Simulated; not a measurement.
# ClF$_{2}$H$_{2}$NSi: what the fields show

```xyz
7

Si   -0.0199    0.0159    0.0801
N     0.0366   -0.0993    1.7602
H    -0.7937   -0.2545    2.3179
H     0.7858    0.3348    2.2852
F     1.4856    0.0261   -0.4708
Cl   -0.9479    1.6636   -0.6919
F    -0.7993   -1.2459   -0.5290
```

Theory: RKS PBE0-D4/def2-SVP.

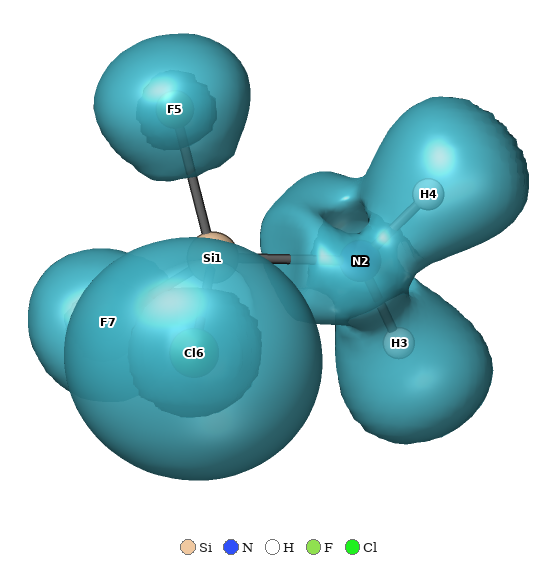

Figure 1. Isosurface of the ELF at 0.75 (cyan), seen at a tilt. Only the valence region is drawn (cores and ρ < 0.01 e/Å³ removed).

> Describe the localisation domains.

The surface consists of one region on Cl in which the atom's valence shell and bonds are merged, two regions wrapped around F (its lone pairs, merged into a ring or cap) and one joined region spread over several atoms (H, N), in which their bonds and any lone pairs are merged. Along the contacts the grid gives the following. Si–F (1.60 Å): the ELF peaks at about 0.85 in the valence shell of F, 0.5 Å from its nucleus, and is about 0.50 at the midpoint. Si–N (1.69 Å): the ELF peaks at about 0.90 between the atoms: a polar covalent bond.

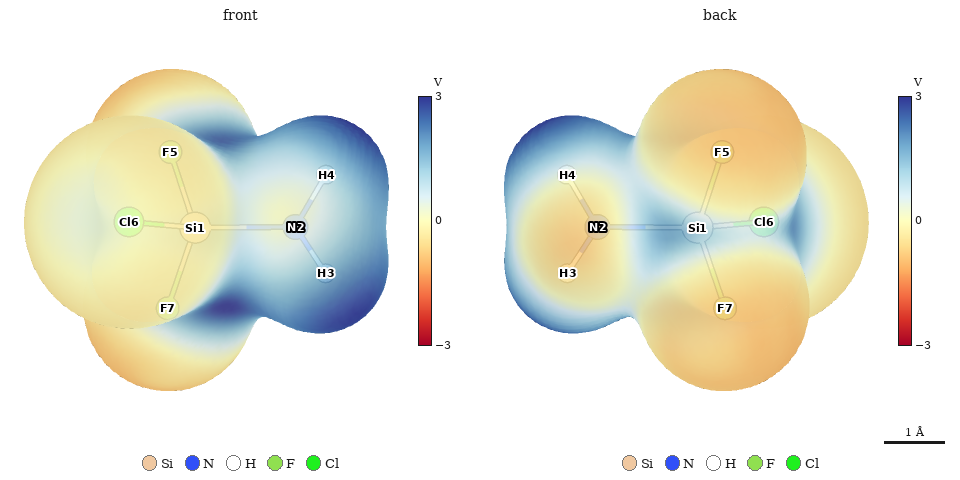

Figure 2. The electrostatic potential painted on the density surface at 0.004 e/bohr³, seen from the front and from behind; the colour scale runs from red (negative) to blue (positive).

> Which sites attract a positive test charge, and which a negative one?

A positive charge is drawn to the negative regions and a negative charge to the positive ones. The most negative region (about −1.0 V) lies over F5 and F7, the most positive (about +2.9 V) over Si1, H3 and H4. Cl6 shows a σ-hole: about +0.3 V at the tip opposite its bond, against about −0.3 V on its flanks.

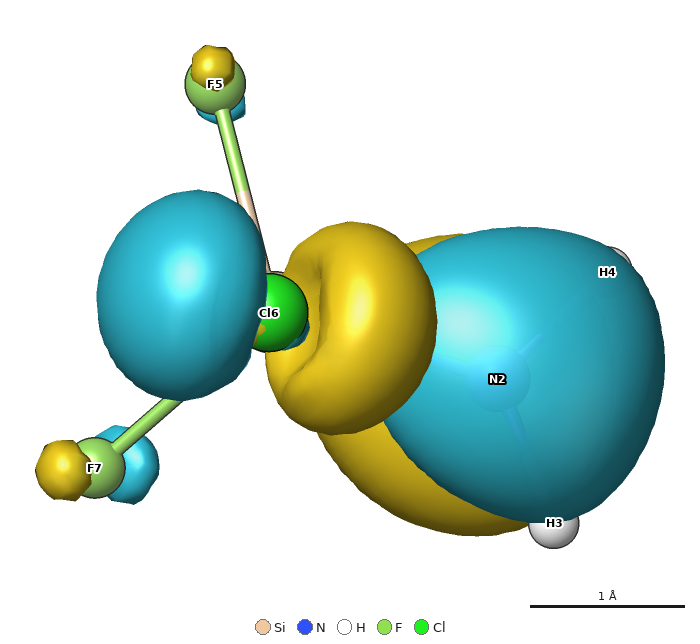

Figure 3. The HOMO at ±0.15 Å⁻³ᐟ² (yellow and cyan are the two phases), seen at a tilt.

> What is the character of this orbital?

Its weight (Hirshfeld) is mainly on N2 (about 65 %) and Cl6 (about 15 %). Its energy is −8.34 eV.

The PBE0-D4/def2-SVP relaxation behind this (7 atoms in its input) took 39 s on one thread of Arm Neoverse V1, with a peak memory of 0.18 GiB. Launch command: `dft run input.yaml --threads 1 --pin off --max-ram 2048MiB --backend cpu --events-out ev --progress --plain --runs-dir out`. The host was shared, so the time is rough. The program was a development build.
